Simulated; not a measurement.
# AlClH$_{5}$NO: what the fields show

Input file:

```
crystal:
  periodic: [false, false, false]
  atoms:
    - { symbol: Al, position_ang: [0.044204, 0.292471, 0.125112] }
    - { symbol: "N", position_ang: [0.041788, 0.136934, 1.984001] }
    - { symbol: H, position_ang: [-0.789337, 0.253077, 2.53185] }
    - { symbol: H, position_ang: [0.846241, 0.378714, 2.534014] }
    - { symbol: Cl, position_ang: [1.855803, 0.83818, -0.80411] }
    - { symbol: H, position_ang: [-1.294067, 0.200468, -0.675468] }
    - { symbol: O, position_ang: [0.415616, -2.588101, 0.728808] }
    - { symbol: H, position_ang: [-0.31474, -3.189178, 0.698573] }
    - { symbol: H, position_ang: [0.297991, -2.065766, 1.54152] }
basis:
  gaussian: { orbitals: def2-SVP }
hamiltonian:
  xc: hf
relax:
  f_tol: 0.03
  max_steps: 50
output:
  orbitals: {}
```

Command:

```sh
dft run input.yaml --threads 1 --pin off --max-ram 2048MiB --backend cpu --events-out ev --progress --plain --runs-dir out
```

The fields are those of the run's last geometry, not of the input's.

The calculation used RHF/def2-SVP.

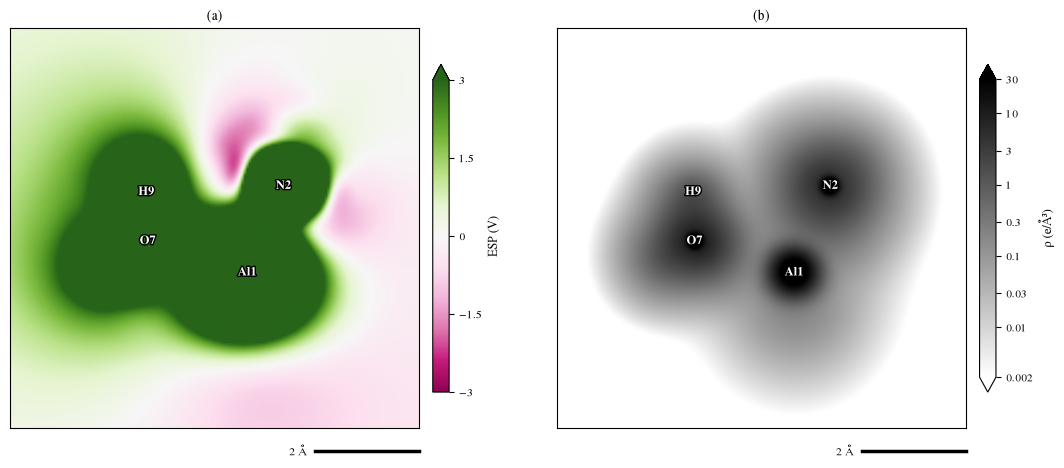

Figure 1. (a) electrostatic potential; (b) total electron density on the plane of atoms N2, Al1 and O7.

**Describe what can be read from this map.**

The section cuts through Al, N, O and H sites. Al–N (1.80 Å): the density is about 0.82 e/Å³ at the midpoint. Al–O (2.00 Å): ρ at the midpoint is about 0.39 e/Å³. O–H (0.95 Å): the density is about 3.9 e/Å³ at the midpoint. In this plane, outside the dense part of the molecule, the potential is most negative (−1.9 V) near N2.

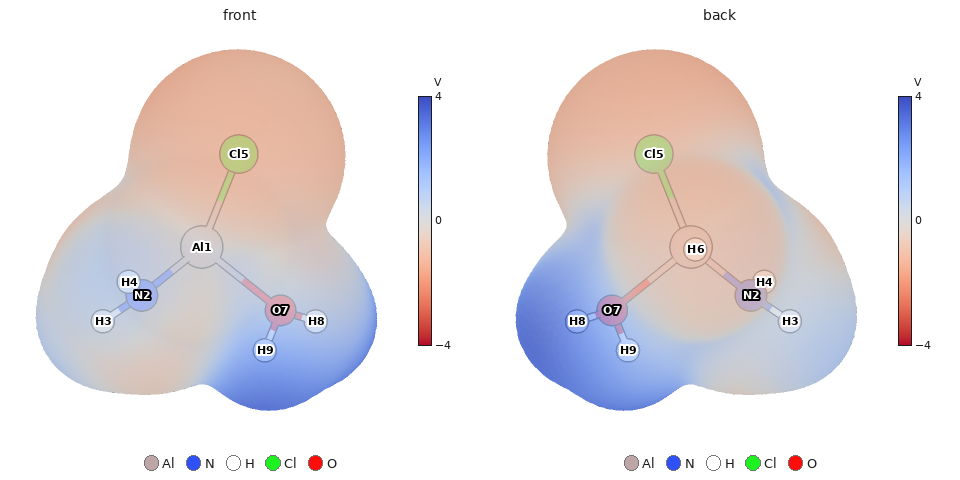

Figure 2. The molecular electrostatic potential painted on the density surface at 0.001 e/bohr³, seen from the front and from behind; red is negative and blue positive.

**Describe the electrostatic potential map.**

The most negative region (about −1.3 V) lies over Cl5, the most positive (about +3.4 V) over H8.

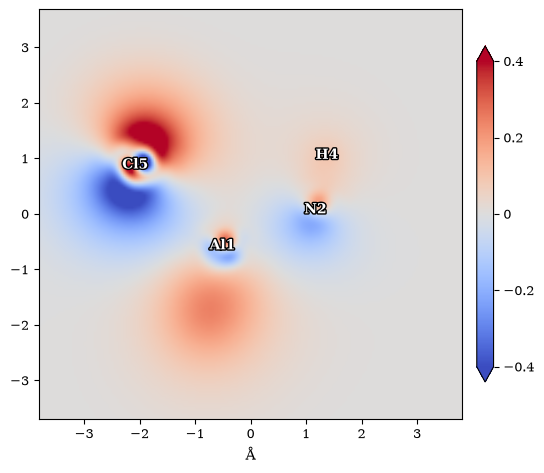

Figure 3. The HOMO−1 on the plane of atoms N2, Al1 and Cl5 (values in Å⁻³ᐟ²; the overall sign is arbitrary).

**What is the character of this orbital?**

Its weight (Hirshfeld) is mainly on Cl5 (about 60 %), H6 (about 20 %), Al1 (about 15 %) and N2 (about 5 %). Its energy is −11.09 eV.

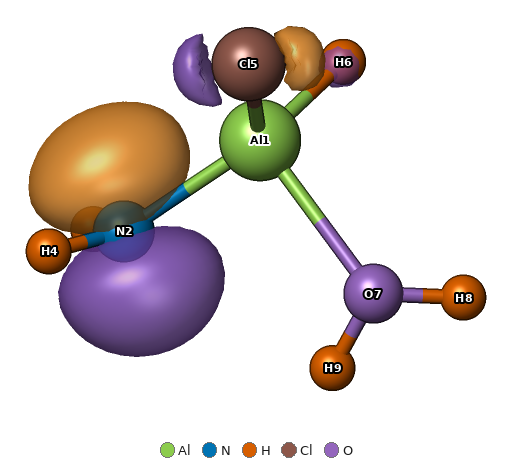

Figure 4. The HOMO at ±0.2 Å⁻³ᐟ² (orange and purple are the two phases), seen at a tilt.

**What is the character of this orbital?**

Its weight (Hirshfeld) is mainly on N2 (about 65 %) and Cl5 (about 10 %). Its energy is −10.36 eV.

Cost: the run behind this (9 atoms in its input) took 24 s of wall time on one thread of Arm Neoverse V2, with a peak memory of 0.16 GiB. The host was shared, and the program was a development build.
